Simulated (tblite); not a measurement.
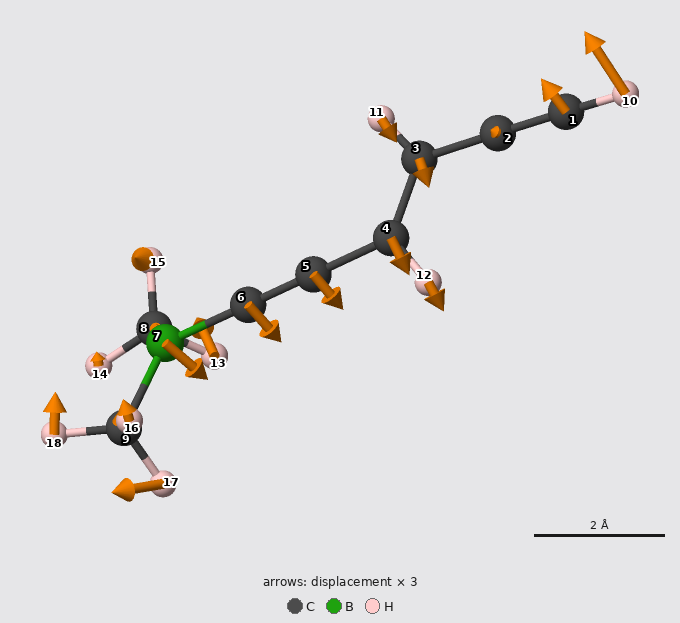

This is a relaxation of C$_{8}$H$_{9}$B. The starting structure is drawn; orange arrows show the displacements, 3 times their true length. The two geometries are superimposed by the best rigid fit.

The picture is a ball-and-stick view, seen from a free direction.

These are results of GFN2-xTB geometry optimisation, gas phase in tblite 0.8.0, not measurements. 

Describe the change and its energy.

H10 moves most after the best rigid fit: 0.39 Å. Largest moves by element: H 0.39 Å, B 0.31 Å, C 0.28 Å. Some distances before and after: C9–H16 1.129 → 1.088 Å, C6–B7 1.543 → 1.503 Å, C8–H13 1.123 → 1.089 Å, C4–H12 1.113 → 1.084 Å. Among the angles between lasting bonds that change: C2–C3–H11 124.8° → 116.4°, B7–C9–H16 106.4° → 113.7°, H17–C9–H18 113.6° → 106.5°. After 85 geometry steps the energy has fallen by 10.5 kcal/mol.

Run time: the GFN2-xTB geometry optimisation behind this (18 atoms in its input) took 0.62 s of wall time on one thread of Intel Xeon Platinum 8375C, with a peak memory of 0.18 GiB. The host was shared with other jobs, which can slow a run.
